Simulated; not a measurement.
# Run report: Ni$_{17}$Si$_{7}$, molecular dynamics (part 1 of 4)

The run: molecular dynamics of Ni$_{17}$Si$_{7}$ (disordered cell, 24 atoms in the cell). Method and program: DFT PBE, scalar-relativistic, plane waves, PAW, no spin polarisation.

It belongs to a series of runs on one base structure; here: Langevin dynamics at 1000 K from the last frame before. Figures and captions count atoms from 1; the log counts them from 0 in places.

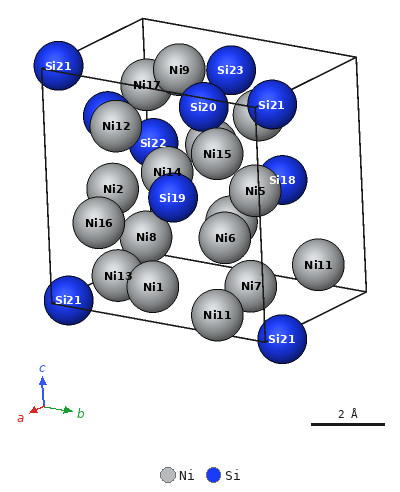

Fig. 1: The starting structure (spheres-only view of the cell of the calculation, seen slightly off an axis; atoms are numbered from 1 in the order of the input). An atom can appear more than once, as a periodic image.

The input
```yaml
crystal:
  lattice:
    - [6.891593, 0.072991, 0.351914]
    - [0.072991, 6.463049, -0.24131]
    - [0.351914, -0.24131, 6.756474]
  atoms:
    - { symbol: Ni, position: [0.8307042912, 0.3978370145, 0.1009919036] }
    - { symbol: Ni, position: [0.460169204, 0.0476204979, 0.3796765008] }
    - { symbol: Ni, position: [0.3105658991, 0.6807896361, 0.7676322325] }
    - { symbol: Ni, position: [0.1178391766, 0.4352628427, 0.2309991956] }
    - { symbol: Ni, position: [0.5796722971, 0.7779331429, 0.5188154137] }
    - { symbol: Ni, position: [0.4485481046, 0.5616210988, 0.2540096601] }
    - { symbol: Ni, position: [0.6668676676, 0.7805630344, 0.1308740113] }
    - { symbol: Ni, position: [0.2259090937, 0.0813943711, 0.1311418874] }
    - { symbol: Ni, position: [0.3735690848, 0.3443771599, 0.918951088] }
    - { symbol: Ni, position: [0.1832667049, 0.3880308799, 0.5656753793] }
    - { symbol: Ni, position: [0.0220332605, 0.7896127529, 0.0855051464] }
    - { symbol: Ni, position: [0.8146522513, 0.2484191573, 0.7570492177] }
    - { symbol: Ni, position: [0.5737633071, 0.1103377772, 0.0459492737] }
    - { symbol: Ni, position: [0.5570280856, 0.3555497522, 0.5226338875] }
    - { symbol: Ni, position: [0.9018248868, 0.7629186967, 0.7430015879] }
    - { symbol: Ni, position: [0.7860318944, 0.1343085709, 0.3202756995] }
    - { symbol: Ni, position: [0.183000524, 0.0942657357, 0.7720317185] }
    - { symbol: Si, position: [0.1618759652, 0.7057715835, 0.4628952609] }
    - { symbol: Si, position: [0.8590478844, 0.5252294184, 0.5076406968] }
    - { symbol: Si, position: [0.6150184165, 0.5695410377, 0.8489455847] }
    - { symbol: Si, position: [0.8804908924, 0.02205638, 0.9908741006] }
    - { symbol: Si, position: [0.0489564609, 0.0498415041, 0.4881986755] }
    - { symbol: Si, position: [0.0586346277, 0.4355827948, 0.8638225736] }
    - { symbol: Si, position: [0.5325112735, 0.0751596708, 0.71061571] }
  symmetry: { detect: false }
basis:
  ecutwfc: 420
  xc_grid: 1
kpoints:
  mp_grid: { grid: [1, 1, 1], shift: [0.25, 0.25, 0.25] }
hamiltonian:
  xc: pbe
scf:
  occupations: { method: fermi_dirac, width: 0.0862 }
  lower_state_search: "off"
  convergence: { dr2_threshold: 1.0e-05 }
output:
  forces: true
  stress: true
md:
  timestep: 3.0
  n_steps: 79
  ensemble: nvt_langevin
  friction: 0.015
  temperature: 1000.0
  initial_velocities: maxwell_boltzmann
  seed: 89277
```

Launched with:
```bash
dft run input.yaml --threads 2 --pin off --max-ram 5120MiB --backend cpu --events-out ev --progress --plain --runs-dir out
```

What the program printed
```
Warning: scf.convergence.dr2_threshold = 1e-5 eV is looser than this run's default, which is 1e-7 eV or tighter. The error in the forces grows as the threshold's square root, so leave the key out unless less accurate forces are enough
Warning: output.stress: scf.convergence.dr2_threshold = 1e-5 eV is looser than the 2.4e-9 eV advised for a printed stress (1e-10 eV for each atom of the cell: 24). What an SCF threshold leaves in a stress goes as its square root, and in the free energy as the threshold itself, and one threshold admits the most on a small cell: of the crystals measured, under no hybrid functional and no lock of the moments, on runs that ended without the residual-converged pass, on stresses that held no estimate of that error, the worst erred by over 100 MPa in a component at 1e-7 eV an atom and by under 5 at 1e-10. Set scf.convergence.dr2_threshold to 2.4e-9 eV or tighter. The threshold is an SCF's pass mark: one that does not reach it within its budget of iterations ends unconverged, or closes short of it on a stop that the run arms, and scf.convergence.dr2_threshold's page says what that costs each kind of run
Engine: dft, x86_64-unknown-linux-gnu
Pseudopotentials: kind: paw
Pseudopotential: Ni, paw, valence charge 18, recommended cutoff 420 eV (normal), Ni.paw
Pseudopotential: Si, paw, valence charge 4, recommended cutoff 420 eV (normal), Si.paw
Functional definition: PBE
  parameter kappa = 0.804
  parameter beta = 0.06672455060314922
  exchange = pbe_x(kappa = kappa, mu = beta*pi^2/3)
  correlation = pbe_c(beta = beta)
Crystal: 24 atoms, lattice volume = 299.688 Å³
Basis set: ecut = 420 eV, 5847 PW (Γ)
Bands: 201, of which v1, the nominal top of the filled ones, is band 167 counted from 1 (166 counted from 0)
Symmetry: 1 space group operations
k-points: 1
Non-local potential: Ni, projectors of the file, l = 0: 3, l = 1: 2, l = 2: 3, l = 3: 1
Non-local potential: Si, projectors of the file, l = 0: 2, l = 1: 2, l = 2: 2
PAW form: soft (Blöchl's): semilocal exchange-correlation on the pseudo side does not see the compensation charge
PAW one-centre angular grid: Ni, 590 points (default); XC on 64 Gauss nodes
PAW one-centre angular grid: Si, 110 points (default); XC on 64 Gauss nodes
Initial density: superposition of atomic densities (neutral atoms: chi_scale 0, normalization atom), corrected by the library's trained network
Initial wavefunctions: pseudopotential atomic-orbital guess
Functional: x = pbe(κ = 0.804, μ = 0.2195149727645171), c = pbe(β = 0.06672455060314922)
SCF iter   1: F=—  HF=-103726.882277 eV  |F-HF|=—  |Δ(HF+E_count)|=         —  Δρ=1.99e-2  dr2=9.83e-1  ethr=1.77e-3  ⟨swp⟩=5.0  Hψ=715  notcnv=0  defer=3
preconditioner: auto → Kerker (q_TF=auto, 2.778 Å⁻¹)  [metal: Δε(μ)=0.170 eV  Ē_g=6.496 eV  σ=0.086 eV  W_gap=0.43  n_scr=100 (ndim 8)  ℏωp=30.2 eV  f_vac=0.002  D(μ)=16.50/eV (n_scr^D=164)]
SCF iter   2: F=—  HF=-103726.824109 eV  |F-HF|=—  |Δ(HF+E_count)|=   5.82e-2  Δρ=7.94e-3  dr2=2.04e-1  ethr=2.94e-4  ⟨swp⟩=1.0  Hψ=232  notcnv=0  defer=15
SCF iter   3: F=—  HF=-103726.809163 eV  |F-HF|=—  |Δ(HF+E_count)|=   1.49e-2  Δρ=1.73e-3  dr2=1.94e-2  ethr=6.10e-5  ⟨swp⟩=1.0  Hψ=186  notcnv=0  defer=15
SCF iter   4: F=—  HF=-103726.807821 eV  |F-HF|=—  |Δ(HF+E_count)|=   1.34e-3  Δρ=5.16e-4  dr2=1.09e-3  ethr=5.80e-6  ⟨swp⟩=1.0  Hψ=186  notcnv=0  defer=15
SCF iter   5: F=—  HF=-103726.807525 eV  |F-HF|=—  |Δ(HF+E_count)|=   2.96e-4  Δρ=2.93e-4  dr2=2.33e-4  ethr=3.27e-7  ⟨swp⟩=2.0  Hψ=354  notcnv=0  defer=15
SCF iter   6: F=—  HF=-103726.807488 eV  |F-HF|=—  |Δ(HF+E_count)|=   3.71e-5  Δρ=1.14e-4  dr2=4.80e-5  ethr=6.99e-8  ⟨swp⟩=2.0  Hψ=269  notcnv=0  defer=15
SCF iter   7: F=-103726.807479 eV  HF=-103726.807485 eV  |F-HF|=5.86e-6  |Δ(HF+E_count)|=   2.76e-6  Δρ=4.64e-5  dr2=8.32e-6  ethr=2.99e-9  ⟨swp⟩=4.0  Hψ=708  notcnv=0
SCF 1 converged in 7 iterations: F = -103726.807479 eV  dr2 = 8.32e-6
  greatest PAW one-centre occupation: 1.001 electrons in one spin orbital (limit 2), on the Ni atom at site 10 (counted from 0), in its partial waves of l = 1
md step     0: t =     0.00 fs  T =   958.3 K  F+E_penalty+E_count = -103726.80747939 eV  E_kin = 2.972980 eV  P_inst = 1.0074 GPa  (7 SCF iters)
Initial density: handed on by an earlier stage of this run
Initial wavefunctions: those handed on with the density
iter 1 solved again at ethr=2.47e-5 eV; its pass at ethr=3.10e-3 eV (dr2=8.23e-2 eV) is discarded
SCF iter   1: F=—  HF=-103726.771125 eV  |F-HF|=—  |Δ(HF+E_count)|=         —  Δρ=5.17e-3  dr2=8.90e-2  ethr=2.47e-5  ⟨swp⟩=3.0  Hψ=979  notcnv=0
preconditioner: auto → Kerker (q_TF=auto, 2.778 Å⁻¹)  [metal: Δε(μ)=0.137 eV  Ē_g=6.496 eV  σ=0.086 eV  W_gap=0.35  n_scr=100 (ndim 8)  ℏωp=30.2 eV  f_vac=0.002  D(μ)=18.11/eV (n_scr^D=184)]
SCF iter   2: F=—  HF=-103726.760034 eV  |F-HF|=—  |Δ(HF+E_count)|=   1.11e-2  Δρ=2.59e-3  dr2=3.16e-2  ethr=2.47e-5  ⟨swp⟩=1.0  Hψ=201  notcnv=0
SCF iter   3: F=—  HF=-103726.753288 eV  |F-HF|=—  |Δ(HF+E_count)|=   6.75e-3  Δρ=7.53e-4  dr2=2.79e-3  ethr=9.45e-6  ⟨swp⟩=2.0  Hψ=226  notcnv=0
SCF iter   4: F=—  HF=-103726.752775 eV  |F-HF|=—  |Δ(HF+E_count)|=   5.13e-4  Δρ=2.52e-4  dr2=1.87e-4  ethr=8.37e-7  ⟨swp⟩=2.0  Hψ=208  notcnv=0
SCF iter   5: F=—  HF=-103726.752753 eV  |F-HF|=—  |Δ(HF+E_count)|=   2.19e-5  Δρ=8.97e-5  dr2=2.90e-5  ethr=5.61e-8  ⟨swp⟩=2.0  Hψ=357  notcnv=0
SCF iter   6: F=-103726.752748 eV  HF=-103726.752750 eV  |F-HF|=2.93e-6  |Δ(HF+E_count)|=   2.97e-6  Δρ=3.46e-5  dr2=3.72e-6  ethr=2.99e-9  ⟨swp⟩=4.0  Hψ=707  notcnv=0
SCF 2 converged in 6 iterations: F = -103726.752748 eV  dr2 = 3.72e-6
md step     1: t =     3.00 fs  T =   806.9 K  F+E_penalty+E_count = -103726.75274757 eV  E_kin = 2.503213 eV  P_inst = 1.0495 GPa  (6 SCF iters)
[... from here on the SCF iterations and repeated set-up lines of each step are left out, up to the last step ...]
SCF 3 converged in 6 iterations: F = -103726.744775 eV  dr2 = 4.07e-6
md step     2: t =     6.00 fs  T =   818.1 K  F+E_penalty+E_count = -103726.74477515 eV  E_kin = 2.537823 eV  P_inst = 1.1507 GPa  (6 SCF iters)
SCF 4 converged in 6 iterations: F = -103726.833552 eV  dr2 = 4.33e-6
md step     3: t =     9.00 fs  T =   965.1 K  F+E_penalty+E_count = -103726.83355236 eV  E_kin = 2.994003 eV  P_inst = 1.1886 GPa  (6 SCF iters)
SCF 5 converged in 6 iterations: F = -103727.030269 eV  dr2 = 4.47e-6
md step     4: t =    12.00 fs  T =   956.8 K  F+E_penalty+E_count = -103727.03026884 eV  E_kin = 2.968219 eV  P_inst = 0.8638 GPa  (6 SCF iters)
SCF 6 converged in 4 iterations: F = -103727.323797 eV  dr2 = 5.50e-6
md step     5: t =    15.00 fs  T =  1086.5 K  F+E_penalty+E_count = -103727.32379722 eV  E_kin = 3.370484 eV  P_inst = 0.5579 GPa  (4 SCF iters)
SCF 7 converged in 4 iterations: F = -103727.679722 eV  dr2 = 8.27e-6
md step     6: t =    18.00 fs  T =  1149.1 K  F+E_penalty+E_count = -103727.67972192 eV  E_kin = 3.564874 eV  P_inst = 0.0777 GPa  (4 SCF iters)
SCF 8 converged in 4 iterations: F = -103728.045852 eV  dr2 = 9.68e-6
md step     7: t =    21.00 fs  T =  1335.2 K  F+E_penalty+E_count = -103728.04585224 eV  E_kin = 4.142102 eV  P_inst = -0.3177 GPa  (4 SCF iters)
SCF 9 converged in 5 iterations: F = -103728.355383 eV  dr2 = 2.01e-6
md step     8: t =    24.00 fs  T =  1366.4 K  F+E_penalty+E_count = -103728.35538327 eV  E_kin = 4.238887 eV  P_inst = -0.8243 GPa  (5 SCF iters)
SCF 10 converged in 5 iterations: F = -103728.603996 eV  dr2 = 3.17e-6
md step     9: t =    27.00 fs  T =  1467.4 K  F+E_penalty+E_count = -103728.60399641 eV  E_kin = 4.552074 eV  P_inst = -1.1276 GPa  (5 SCF iters)
SCF 11 converged in 6 iterations: F = -103728.759952 eV  dr2 = 4.07e-6
md step    10: t =    30.00 fs  T =  1407.1 K  F+E_penalty+E_count = -103728.75995229 eV  E_kin = 4.365060 eV  P_inst = -1.4274 GPa  (6 SCF iters)
SCF 12 converged in 5 iterations: F = -103728.846683 eV  dr2 = 2.14e-6
md step    11: t =    33.00 fs  T =  1464.4 K  F+E_penalty+E_count = -103728.84668277 eV  E_kin = 4.542899 eV  P_inst = -1.4719 GPa  (5 SCF iters)
SCF 13 converged in 5 iterations: F = -103728.899820 eV  dr2 = 1.15e-6
md step    12: t =    36.00 fs  T =  1426.7 K  F+E_penalty+E_count = -103728.89982024 eV  E_kin = 4.426053 eV  P_inst = -1.5395 GPa  (5 SCF iters)
SCF 14 converged in 5 iterations: F = -103728.911283 eV  dr2 = 2.24e-6
md step    13: t =    39.00 fs  T =  1507.0 K  F+E_penalty+E_count = -103728.91128258 eV  E_kin = 4.675192 eV  P_inst = -1.3868 GPa  (5 SCF iters)
SCF 15 converged in 5 iterations: F = -103728.898566 eV  dr2 = 2.44e-6
md step    14: t =    42.00 fs  T =  1388.5 K  F+E_penalty+E_count = -103728.89856579 eV  E_kin = 4.307594 eV  P_inst = -1.4160 GPa  (5 SCF iters)
SCF 16 converged in 5 iterations: F = -103728.899530 eV  dr2 = 1.56e-6
md step    15: t =    45.00 fs  T =  1359.1 K  F+E_penalty+E_count = -103728.89953047 eV  E_kin = 4.216243 eV  P_inst = -1.3827 GPa  (5 SCF iters)
SCF 17 converged in 4 iterations: F = -103728.900672 eV  dr2 = 9.35e-6
md step    16: t =    48.00 fs  T =  1445.7 K  F+E_penalty+E_count = -103728.90067175 eV  E_kin = 4.484995 eV  P_inst = -1.2537 GPa  (4 SCF iters)
SCF 18 converged in 4 iterations: F = -103728.901718 eV  dr2 = 7.60e-6
md step    17: t =    51.00 fs  T =  1433.4 K  F+E_penalty+E_count = -103728.90171777 eV  E_kin = 4.446773 eV  P_inst = -1.2903 GPa  (4 SCF iters)
SCF 19 converged in 5 iterations: F = -103728.900744 eV  dr2 = 2.17e-6
md step    18: t =    54.00 fs  T =  1470.9 K  F+E_penalty+E_count = -103728.90074399 eV  E_kin = 4.563158 eV  P_inst = -1.3343 GPa  (5 SCF iters)
SCF 20 converged in 5 iterations: F = -103728.876206 eV  dr2 = 2.45e-6
md step    19: t =    57.00 fs  T =  1520.1 K  F+E_penalty+E_count = -103728.87620553 eV  E_kin = 4.715801 eV  P_inst = -1.3648 GPa  (5 SCF iters)
SCF 21 converged in 6 iterations: F = -103728.780986 eV  dr2 = 5.53e-6
md step    20: t =    60.00 fs  T =  1583.2 K  F+E_penalty+E_count = -103728.78098598 eV  E_kin = 4.911478 eV  P_inst = -1.2792 GPa  (6 SCF iters)
SCF 22 converged in 4 iterations: F = -103728.627005 eV  dr2 = 7.22e-6
md step    21: t =    63.00 fs  T =  1420.3 K  F+E_penalty+E_count = -103728.62700515 eV  E_kin = 4.405990 eV  P_inst = -1.3474 GPa  (4 SCF iters)
SCF 23 converged in 4 iterations: F = -103728.525436 eV  dr2 = 6.01e-6
md step    22: t =    66.00 fs  T =  1497.6 K  F+E_penalty+E_count = -103728.52543554 eV  E_kin = 4.645954 eV  P_inst = -1.2508 GPa  (4 SCF iters)
SCF 24 converged in 5 iterations: F = -103728.527723 eV  dr2 = 1.40e-6
md step    23: t =    69.00 fs  T =  1445.6 K  F+E_penalty+E_count = -103728.52772332 eV  E_kin = 4.484693 eV  P_inst = -1.4645 GPa  (5 SCF iters)
SCF 25 converged in 4 iterations: F = -103728.608567 eV  dr2 = 6.95e-6
md step    24: t =    72.00 fs  T =  1392.3 K  F+E_penalty+E_count = -103728.60856741 eV  E_kin = 4.319100 eV  P_inst = -1.7825 GPa  (4 SCF iters)
SCF 26 converged in 4 iterations: F = -103728.706794 eV  dr2 = 4.70e-6
md step    25: t =    75.00 fs  T =  1363.0 K  F+E_penalty+E_count = -103728.70679421 eV  E_kin = 4.228494 eV  P_inst = -2.0409 GPa  (4 SCF iters)
SCF 27 converged in 4 iterations: F = -103728.736409 eV  dr2 = 6.86e-6
md step    26: t =    78.00 fs  T =  1463.6 K  F+E_penalty+E_count = -103728.73640936 eV  E_kin = 4.540394 eV  P_inst = -2.0188 GPa  (4 SCF iters)
SCF 28 converged in 4 iterations: F = -103728.635220 eV  dr2 = 6.30e-6
md step    27: t =    81.00 fs  T =  1341.6 K  F+E_penalty+E_count = -103728.63521982 eV  E_kin = 4.161910 eV  P_inst = -2.0704 GPa  (4 SCF iters)
SCF 29 converged in 4 iterations: F = -103728.401985 eV  dr2 = 8.72e-6
md step    28: t =    84.00 fs  T =  1307.6 K  F+E_penalty+E_count = -103728.40198528 eV  E_kin = 4.056622 eV  P_inst = -1.8535 GPa  (4 SCF iters)
SCF 30 converged in 4 iterations: F = -103728.055210 eV  dr2 = 6.92e-6
md step    29: t =    87.00 fs  T =  1053.2 K  F+E_penalty+E_count = -103728.05520981 eV  E_kin = 3.267359 eV  P_inst = -1.7546 GPa  (4 SCF iters)
SCF 31 converged in 6 iterations: F = -103727.688477 eV  dr2 = 6.81e-6
md step    30: t =    90.00 fs  T =   897.7 K  F+E_penalty+E_count = -103727.68847716 eV  E_kin = 2.784858 eV  P_inst = -1.5595 GPa  (6 SCF iters)
SCF 32 converged in 4 iterations: F = -103727.441348 eV  dr2 = 9.96e-6
md step    31: t =    93.00 fs  T =   766.6 K  F+E_penalty+E_count = -103727.44134784 eV  E_kin = 2.378310 eV  P_inst = -1.4894 GPa  (4 SCF iters)
SCF 33 converged in 4 iterations: F = -103727.424844 eV  dr2 = 9.01e-6
md step    32: t =    96.00 fs  T =   730.5 K  F+E_penalty+E_count = -103727.42484439 eV  E_kin = 2.266164 eV  P_inst = -1.6131 GPa  (4 SCF iters)
SCF 34 converged in 4 iterations: F = -103727.650416 eV  dr2 = 9.03e-6
md step    33: t =    99.00 fs  T =   795.3 K  F+E_penalty+E_count = -103727.65041553 eV  E_kin = 2.467194 eV  P_inst = -1.9264 GPa  (4 SCF iters)
SCF 35 converged in 5 iterations: F = -103728.030741 eV  dr2 = 1.56e-6
md step    34: t =   102.00 fs  T =   871.4 K  F+E_penalty+E_count = -103728.03074089 eV  E_kin = 2.703196 eV  P_inst = -2.4408 GPa  (5 SCF iters)
SCF 36 converged in 5 iterations: F = -103728.406113 eV  dr2 = 2.86e-6
md step    35: t =   105.00 fs  T =  1075.2 K  F+E_penalty+E_count = -103728.40611260 eV  E_kin = 3.335534 eV  P_inst = -2.8490 GPa  (5 SCF iters)
SCF 37 converged in 4 iterations: F = -103728.659799 eV  dr2 = 9.40e-6
md step    36: t =   108.00 fs  T =  1045.9 K  F+E_penalty+E_count = -103728.65979949 eV  E_kin = 3.244623 eV  P_inst = -3.3477 GPa  (4 SCF iters)
SCF 38 converged in 5 iterations: F = -103728.798019 eV  dr2 = 1.05e-6
md step    37: t =   111.00 fs  T =  1101.5 K  F+E_penalty+E_count = -103728.79801912 eV  E_kin = 3.417197 eV  P_inst = -3.5569 GPa  (5 SCF iters)
SCF 39 converged in 5 iterations: F = -103728.860694 eV  dr2 = 1.84e-6
md step    38: t =   114.00 fs  T =  1063.3 K  F+E_penalty+E_count = -103728.86069393 eV  E_kin = 3.298630 eV  P_inst = -3.7488 GPa  (5 SCF iters)
SCF 40 converged in 4 iterations: F = -103728.885241 eV  dr2 = 8.63e-6
md step    39: t =   117.00 fs  T =  1159.5 K  F+E_penalty+E_count = -103728.88524110 eV  E_kin = 3.597184 eV  P_inst = -3.7195 GPa  (4 SCF iters)
SCF 41 converged in 6 iterations: F = -103728.884654 eV  dr2 = 3.58e-6
md step    40: t =   120.00 fs  T =  1054.8 K  F+E_penalty+E_count = -103728.88465423 eV  E_kin = 3.272371 eV  P_inst = -3.8497 GPa  (6 SCF iters)
SCF 42 converged in 4 iterations: F = -103728.902310 eV  dr2 = 5.18e-6
md step    41: t =   123.00 fs  T =   978.3 K  F+E_penalty+E_count = -103728.90231009 eV  E_kin = 3.034883 eV  P_inst = -3.9621 GPa  (4 SCF iters)
SCF 43 converged in 5 iterations: F = -103728.944843 eV  dr2 = 7.79e-7
```

Timing: the PBE dynamics run behind this (24 atoms in its input) took 7.6 min of wall time on 2 threads of Intel Xeon at 2.5 GHz (Skylake/Cascade Lake), with a peak memory of 0.67 GiB. The host was shared with other jobs. The program was a development build.
